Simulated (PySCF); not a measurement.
# C3H8O (1-propanol) at HF/aug-cc-pVDZ

Aim: the vertical ionisation energy of C3H8O (1-propanol) at HF/aug-cc-pVDZ, from 2 runs. 

Program for the calculation: PySCF 2.14.0.

2 further runs of the same task are left out: 2 set aside as unsound or not needed.

### 1 The molecule

C3H8O has 12 atoms, charge 0, and is taken as a singlet. As SMILES, `CCCO`. The coordinates come from a PBE0-D4/def2-TZVP relaxation. This is one conformer, not always the lowest.

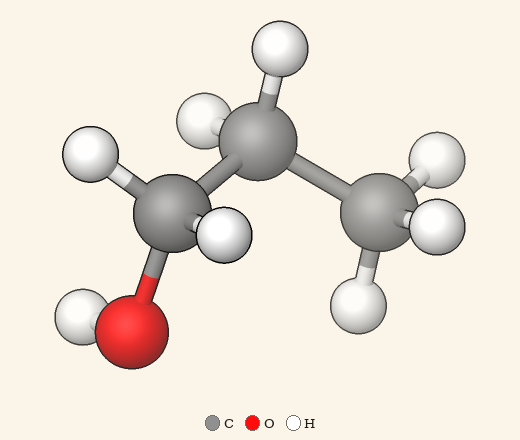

The structure, seen from a chosen angle (carbon grey, oxygen red, hydrogen white).

### 2 The energy at HF/aug-cc-pVDZ

The input, run.py:

```python
from pyscf import gto

mol = gto.M(
    atom='''
C       -1.029700       0.785700       0.588800
C       -0.257400      -0.508700       0.404700
C        1.065000      -0.318100      -0.314500
O        0.920600       0.210100      -1.618000
H       -1.212200       1.269700      -0.372400
H       -1.993900       0.610500       1.070800
H       -0.468300       1.489200       1.210100
H       -0.864200      -1.232800      -0.154700
H       -0.055200      -0.973100       1.376600
H        1.682900       0.404900       0.225900
H        1.619100      -1.266700      -0.338200
H        0.411600      -0.415800      -2.139800
''',
    max_memory=1860,
    basis='aug-cc-pvdz',
    spin=0,
    verbose=3,
)

mf = mol.RHF()
mf.conv_tol = 1e-10
mf.kernel()
if not mf.converged:
    mf = mf.newton().run(mf.mo_coeff, mf.mo_occ)

e_tot = mf.e_tot
print('E(%s) = %.9f' % ('HF', e_tot))
```

On the command line:

```
$ OMP_NUM_THREADS=1 python run.py
```

Standard output:

```text
converged SCF energy = -193.144034848234
E(HF) = -193.144034848
```

It took 8.4 s on 1 thread of Arm Neoverse V2, shared host; peak memory 0.8 GiB.

### 3 The doublet cation, same level

The input, run.py:

```python
from pyscf import gto

molecule = gto.M(
    atom=[
    ('C', (-1.029700, 0.785700, 0.588800)),
    ('C', (-0.257400, -0.508700, 0.404700)),
    ('C', (1.065000, -0.318100, -0.314500)),
    ('O', (0.920600, 0.210100, -1.618000)),
    ('H', (-1.212200, 1.269700, -0.372400)),
    ('H', (-1.993900, 0.610500, 1.070800)),
    ('H', (-0.468300, 1.489200, 1.210100)),
    ('H', (-0.864200, -1.232800, -0.154700)),
    ('H', (-0.055200, -0.973100, 1.376600)),
    ('H', (1.682900, 0.404900, 0.225900)),
    ('H', (1.619100, -1.266700, -0.338200)),
    ('H', (0.411600, -0.415800, -2.139800)),
],
    basis='aug-cc-pvdz',
    verbose=3,
    max_memory=1860,
    spin=1,
    charge=1,
)

mf = molecule.UHF()
mf.conv_tol = 1e-10
mf.kernel()
if not mf.converged:
    mf = mf.newton().run(mf.mo_coeff, mf.mo_occ)

e_final = mf.e_tot
print('E(%s) = %.9f' % ('HF', e_final))
```

On the command line:

```
$ OMP_NUM_THREADS=1 python run.py
```

Standard output:

```text
converged SCF energy = -192.798756456358  <S^2> = 0.76246341  2S+1 = 2.0124248
E(HF) = -192.798756456
```

Run time: 22 s. Hardware: 1 thread of Arm Neoverse V2, shared host; peak memory 0.81 GiB.

### 4 Summary of results

At HF/aug-cc-pVDZ:

| quantity | value |
| --- | --- |
| singlet C3H8O: total energy | -193.14403 Eh |
| singlet C3H8O: dipole moment | 1.78 D |
| singlet C3H8O: HOMO energy | -11.85 eV |
| singlet C3H8O: LUMO energy | 0.96 eV |
| singlet C3H8O: HOMO–LUMO gap | 12.82 eV |
| doublet cation: total energy | -192.79876 Eh |
| doublet cation: HOMO energy (highest over α and β) | -18.29 eV |
| doublet cation: LUMO energy (lowest over α and β) | -6.87 eV |
| doublet cation: ⟨S²⟩ | 0.762 |
| vertical ionisation energy (to the doublet cation) | 9.396 eV |

The vertical ionisation energy comes to 9.40 eV (217 kcal/mol). The negative HOMO energy of the first species, 11.85 eV, lies 2.46 eV above that difference. Mulliken charges (doublet cation) run from -0.21 on O4 to +0.79 on C3; in a basis this large or diffuse they mean little.
